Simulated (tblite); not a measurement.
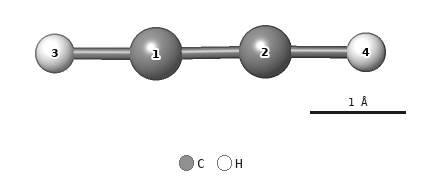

The input geometry (ball-and-stick view, seen on its broad side; atoms are numbered from 1 in the order of the input). Bond lengths as drawn: C–C 1.15 Å and C–H 1.06 to 1.07 Å.

Geometry relaxation of C$_{2}$H$_{2}$

System: C$_{2}$H$_{2}$ (acetylene).
Method: GFN2-xTB geometry optimisation, gas phase (tblite 0.8.0).

**Input file**
```
{"job": {"kind": "relax", "xc": "GFN2-xTB", "basis": "xTB"}, "charge": 0, "multiplicity": 1}
C     -0.537100     0.070500    -0.190800
C      0.550100    -0.069200     0.165700
H     -1.535700     0.213000    -0.536200
H      1.543200    -0.204800     0.515600
```

The first line tells a small driver script what to run in tblite; the rest is the geometry in Å.

Machine: 1 CPU thread, shared host.

Command:
```bash
OMP_NUM_THREADS=1 python <driver script> task.json out
```

**What the program printed**
```
step      E/eV     max force
  0    -141.57026    5.913
  1    -140.72728   13.541
  2    -141.67313    1.586
  3    -141.68235    0.489
  4    -141.68326    0.034
  5    -141.68329    0.030
  6    -141.68345    0.025
  7    -141.68347    0.020
  8    -141.68348    0.004
```

**Trajectory as extended XYZ (Å, eV, eV/Å), 9 frames, from step=0 to step=8**
```
4
Properties=species:S:1:pos:R:3:forces:R:3 step=0 energy=-141.57026
C    -0.5371    0.0705   -0.1908   -5.5610   0.7510  -1.8640
C     0.5501   -0.0692    0.1657    5.4060  -0.7110   1.8300
H    -1.5357    0.2130   -0.5362    0.5060  -0.0870   0.1810
H     1.5432   -0.2048    0.5156   -0.3500   0.0470  -0.1460
4
Properties=species:S:1:pos:R:3:forces:R:3 step=1 energy=-140.72728
C    -0.6165    0.0813   -0.2174   12.7460  -1.6820   4.2500
C     0.6273   -0.0794    0.1918  -12.7430   1.6730  -4.2580
H    -1.5285    0.2118   -0.5336   -3.3830   0.4760  -1.1750
H     1.5382   -0.2041    0.5135    3.3800  -0.4670   1.1830
4
Properties=species:S:1:pos:R:3:forces:R:3 step=2 energy=-141.67313
C    -0.5636    0.0743   -0.1998    1.5030  -0.1740   0.4760
C     0.5744   -0.0724    0.1741   -1.5020   0.1870  -0.4620
H    -1.5428    0.2138   -0.5386   -0.1410   0.0080  -0.0460
H     1.5525   -0.2061    0.5185    0.1400  -0.0210   0.0320
4
Properties=species:S:1:pos:R:3:forces:R:3 step=3 energy=-141.68235
C    -0.5556    0.0736   -0.1975   -0.4510   0.0800  -0.1710
C     0.5664   -0.0715    0.1721    0.4460  -0.0670   0.1840
H    -1.5407    0.2133   -0.5378    0.0580  -0.0200   0.0240
H     1.5504   -0.2058    0.5175   -0.0540   0.0060  -0.0360
4
Properties=species:S:1:pos:R:3:forces:R:3 step=4 energy=-141.68326
C    -0.5573    0.0741   -0.1983    0.0190   0.0180  -0.0140
C     0.5680   -0.0718    0.1730   -0.0210  -0.0050   0.0260
H    -1.5410    0.2132   -0.5379    0.0060  -0.0120   0.0050
H     1.5508   -0.2059    0.5175   -0.0040  -0.0010  -0.0170
4
Properties=species:S:1:pos:R:3:forces:R:3 step=5 energy=-141.68329
C    -0.5571    0.0743   -0.1986    0.0120   0.0170  -0.0150
C     0.5678   -0.0719    0.1734   -0.0150  -0.0050   0.0260
H    -1.5409    0.2130   -0.5378    0.0020  -0.0110   0.0040
H     1.5507   -0.2059    0.5172    0.0000  -0.0010  -0.0150
4
Properties=species:S:1:pos:R:3:forces:R:3 step=6 energy=-141.68345
C    -0.5558    0.0769   -0.2009    0.0010   0.0050  -0.0050
C     0.5662   -0.0728    0.1775   -0.0010  -0.0020   0.0090
H    -1.5404    0.2114   -0.5372   -0.0240   0.0000  -0.0070
H     1.5505   -0.2060    0.5149    0.0240  -0.0030   0.0040
4
Properties=species:S:1:pos:R:3:forces:R:3 step=7 energy=-141.68347
C    -0.5556    0.0775   -0.2015    0.0000   0.0020  -0.0030
C     0.5659   -0.0730    0.1784    0.0000  -0.0010   0.0040
H    -1.5407    0.2111   -0.5371   -0.0190   0.0010  -0.0060
H     1.5509   -0.2061    0.5145    0.0190  -0.0020   0.0050
4
Properties=species:S:1:pos:R:3:forces:R:3 step=8 energy=-141.68348
C    -0.5554    0.0781   -0.2020    0.0000   0.0000   0.0000
C     0.5656   -0.0732    0.1793    0.0000   0.0000  -0.0010
H    -1.5412    0.2109   -0.5372   -0.0030   0.0010  -0.0010
H     1.5514   -0.2062    0.5142    0.0030   0.0000   0.0020
```

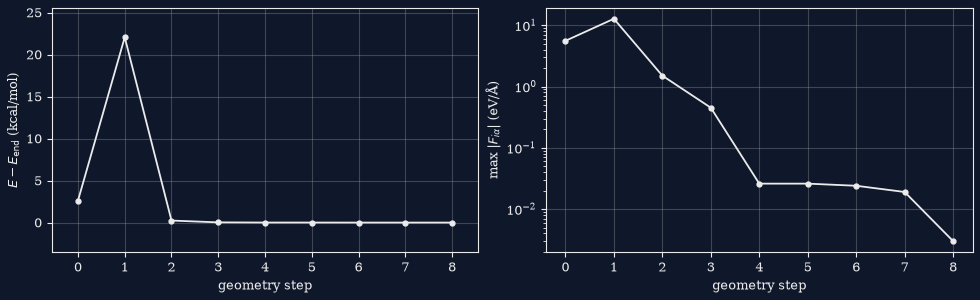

Progress of the relaxation, step by step (steps are counted from 0).

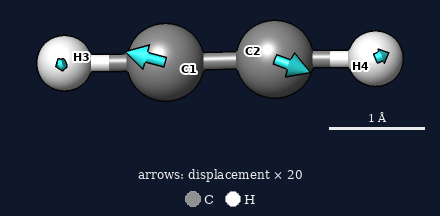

The starting structure with the displacements as teal arrows, magnified 20 times (ball-and-stick view, seen at a tilt). The two geometries are laid on each other by the best rigid fit. The largest move after the best rigid fit is that of C1, 0.023 Å. Largest moves by element: C 0.023 Å, H 0.008 Å. Among the contacts that change: C1–C2 1.153 → 1.194 Å, C1–H3 1.066 → 1.050 Å, C2–H4 1.062 → 1.050 Å. The energy falls by 2.61 kcal/mol in 8 geometry steps. The largest force component goes from 5.6 to 0.003 eV/Å. (Atoms are counted from 1 in the order of the input.)

**Results in brief**

```tsv
quantity	value
outcome	converged
total energy	−141.6835 eV
peak memory	0.19 GiB
```

Time and hardware: the GFN2-xTB geometry optimisation behind this (4 atoms in its input) took 0.03 s on one thread of Arm Neoverse N1. The machine was shared with other jobs, which can slow a run.
